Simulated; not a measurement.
## Two runs on C₂H₄FSi

System: C₂H₄FSi, charge +1, SMILES C=[Si]([CH2+])F.
Method of the first run: RHF-CCSD(T), frozen core/def2-TZVPP.

The geometry comes from this level: PBE0-D4/def2-TZVP. Text and figures count atoms from 1; the logs count them from 0 in places.

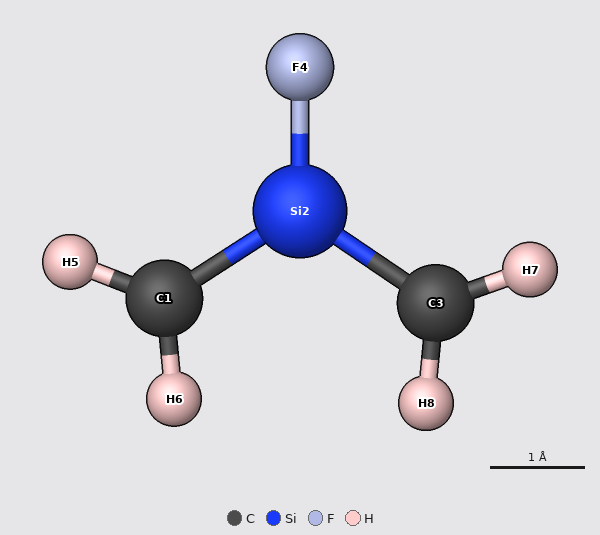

Figure 1. The structure (ball-and-stick view, seen on its broad side; atoms are numbered from 1 in the order of the input).

## The input, the first run
```yaml
crystal:
  periodic: [false, false, false]
  atoms:
    - {symbol: C, position_ang: [-0.293025, 1.424174, -0.322920]}
    - {symbol: Si, position_ang: [-0.403627, -0.322200, -0.484811]}
    - {symbol: C, position_ang: [0.589273, -1.187834, 0.678391]}
    - {symbol: F, position_ang: [-1.289086, -1.028425, -1.546809]}
    - {symbol: H, position_ang: [-0.815195, 2.160246, -0.929259]}
    - {symbol: H, position_ang: [0.355897, 1.824250, 0.453293]}
    - {symbol: H, position_ang: [0.679801, -2.267540, 0.768701]}
    - {symbol: H, position_ang: [1.175953, -0.602670, 1.383413]}
basis:
  gaussian: {orbitals: def2-TZVPP}
total_charge: 1
correlation: {method: ccsd_t}
```

Command:
```bash
dft run in.yaml --threads 2 --pin off --events-out ev --progress --plain --max-ram 4352MiB
```

Hardware: 2 threads of Arm Neoverse V1, 23 GiB of memory available, shared host.

## Output (the first run)
```
Functional definition: HF
  exchange = exact_x
  correlation = 0
1137 factors; integrals over basis functions are off by at most 1.1e-3 eV
mean field evaluation 1: about -12680.6595 eV, gradient 5.0e1 eV
mean field evaluation 2: about -12680.8392 eV, gradient 5.0e1 eV
mean field evaluation 4: about -12685.4832 eV, gradient 4.1e0 eV
mean field evaluation 8: about -12685.5979 eV, gradient 4.3e-1 eV
mean field evaluation 16: about -12685.5993 eV, gradient 1.6e-6 eV
mean field -12685.59929258 eV, -466.1871753941 hartree, gradient 1.6e-6 eV, S^2 0.000000; 0 other end points of the search recorded, 0 dependent functions left out; unrestricted orbitals would lower it
mean field evaluation 32: about -12687.2640 eV, gradient 1.6e-1 eV
unrestricted determinant -12687.26426742 eV, -466.2483620910 hartree, S^2 0.9420
8 core orbitals not correlated: weight in the atoms' cores, before any rotation towards them, 1.000 or more for the frozen orbitals, at most 0.000 for the correlated occupied ones
reference -12685.59929258 eV, -466.1871753941 hartree; 11, 11 occupied and 172, 172 virtual orbitals, 1137 factors
second order -18.34585466 eV of doubles, -0.00000000 eV of singles
cycle   1  -18.43035628 eV  change   -5.2e-1 eV  update   1.3e-1
cycle   2  -19.01690690 eV  change   -5.9e-1 eV  update   5.4e-2
cycle   3  -19.24595303 eV  change   -2.3e-1 eV  update   3.4e-2
cycle   4  -19.22464423 eV  change    2.1e-2 eV  update   1.1e-2
cycle   5  -19.22364208 eV  change    1.0e-3 eV  update   4.2e-3
cycle   6  -19.22512781 eV  change   -1.5e-3 eV  update   1.3e-3
cycle   7  -19.22488981 eV  change    2.4e-4 eV  update   4.4e-4
cycle   8  -19.22489618 eV  change   -6.4e-6 eV  update   1.5e-4
cycle   9  -19.22495292 eV  change   -5.7e-5 eV  update   5.6e-5
cycle  10  -19.22493076 eV  change    2.2e-5 eV  update   1.8e-5
perturbative correction -1.04550227 eV, -0.0384214996 hartree
WARN: these amplitudes may be one of several solutions (largest doubles amplitude 0.29, level shift 0.97 eV)
Total energy: -12705.86972561 eV, -466.9321000682 hartree
```

The input of the second run differs as follows (lines with − go, lines with + come):
```diff
-    - {symbol: C, position_ang: [-0.293025, 1.424174, -0.322920]}
-    - {symbol: Si, position_ang: [-0.403627, -0.322200, -0.484811]}
-    - {symbol: C, position_ang: [0.589273, -1.187834, 0.678391]}
-    - {symbol: F, position_ang: [-1.289086, -1.028425, -1.546809]}
-    - {symbol: H, position_ang: [-0.815195, 2.160246, -0.929259]}
-    - {symbol: H, position_ang: [0.355897, 1.824250, 0.453293]}
-    - {symbol: H, position_ang: [0.679801, -2.267540, 0.768701]}
-    - {symbol: H, position_ang: [1.175953, -0.602670, 1.383413]}
+    - {symbol: C, position_ang: [-0.299352, 1.234361, -0.333969]}
+    - {symbol: Si, position_ang: [0.614771, -1.107529, 0.710165]}
+    - {symbol: C, position_ang: [-0.361459, -0.104213, -0.430453]}
+    - {symbol: F, position_ang: [-1.115833, -0.702875, -1.335064]}
+    - {symbol: H, position_ang: [-0.870762, 1.875167, -1.000507]}
+    - {symbol: H, position_ang: [0.326301, 1.705114, 0.415811]}
+    - {symbol: H, position_ang: [0.595242, -2.578300, 0.662446]}
+    - {symbol: H, position_ang: [1.433393, -0.381416, 1.692964]}
```

Predict how the results change.

With the same method and basis, the second run lies 19.1 kcal/mol higher.

## Output (the second run)
```
Functional definition: HF
  exchange = exact_x
  correlation = 0
1149 factors; integrals over basis functions are off by at most 1.1e-3 eV
mean field evaluation 1: about -12679.9899 eV, gradient 4.9e1 eV
mean field evaluation 2: about -12680.2087 eV, gradient 4.9e1 eV
mean field evaluation 4: about -12685.5226 eV, gradient 4.1e0 eV
mean field evaluation 8: about -12685.6089 eV, gradient 4.8e-1 eV
mean field evaluation 16: about -12685.6105 eV, gradient 1.6e-6 eV
mean field -12685.61051673 eV, -466.1875878741 hartree, gradient 1.6e-6 eV, S^2 0.000000; 0 other end points of the search recorded, 0 dependent functions left out; unrestricted orbitals would lower it
8 core orbitals not correlated: weight in the atoms' cores, before any rotation towards them, 1.000 or more for the frozen orbitals, at most 0.000 for the correlated occupied ones
reference -12685.61051673 eV, -466.1875878741 hartree; 11, 11 occupied and 172, 172 virtual orbitals, 1149 factors
second order -17.80735473 eV of doubles, -0.00000000 eV of singles
cycle   1  -18.09247045 eV  change   -2.9e-1 eV  update   1.0e-1
cycle   2  -18.56360511 eV  change   -4.7e-1 eV  update   3.3e-2
cycle   3  -18.69234663 eV  change   -1.3e-1 eV  update   1.9e-2
cycle   4  -18.68262944 eV  change    9.7e-3 eV  update   5.0e-3
cycle   5  -18.67953333 eV  change    3.1e-3 eV  update   2.6e-3
cycle   6  -18.68087005 eV  change   -1.3e-3 eV  update   8.9e-4
cycle   7  -18.68079919 eV  change    7.1e-5 eV  update   4.2e-4
cycle   8  -18.68060381 eV  change    2.0e-4 eV  update   1.7e-4
cycle   9  -18.68066205 eV  change   -5.8e-5 eV  update   7.5e-5
cycle  10  -18.68070420 eV  change   -4.2e-5 eV  update   3.7e-5
cycle  11  -18.68066805 eV  change    3.6e-5 eV  update   1.3e-5
cycle  12  -18.68068007 eV  change   -1.2e-5 eV  update   8.4e-6
perturbative correction -0.75044093 eV, -0.0275781956 hartree
Total energy: -12705.04163773 eV, -466.9016684000 hartree
```

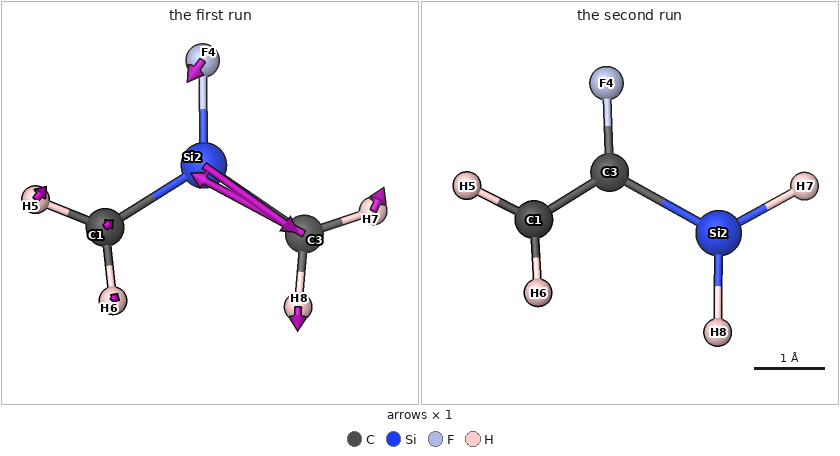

Figure 2. The two input geometries at one scale (ball-and-stick view, seen at a tilt). The pink arrows on the first give the shifts of the atoms after the best rigid fit, at true length. The atom that moves furthest after the best rigid fit is C3 (1.88 Å). By element the largest moves are C 1.88 Å, Si 1.68 Å, F 0.42 Å, H 0.41 Å. Among the contacts that change: C3–H7 1.087 → 2.869 Å, C3–H8 1.088 → 2.794 Å, C3–F4 2.916 → 1.321 Å, C1–C3 2.933 → 1.343 Å.

## The two runs side by side

```tsv
quantity	the first run	the second run
outcome	converged	converged
total energy (hartree)	−466.932100	−466.901668
wall time (shared host)	55 s	57 s
```
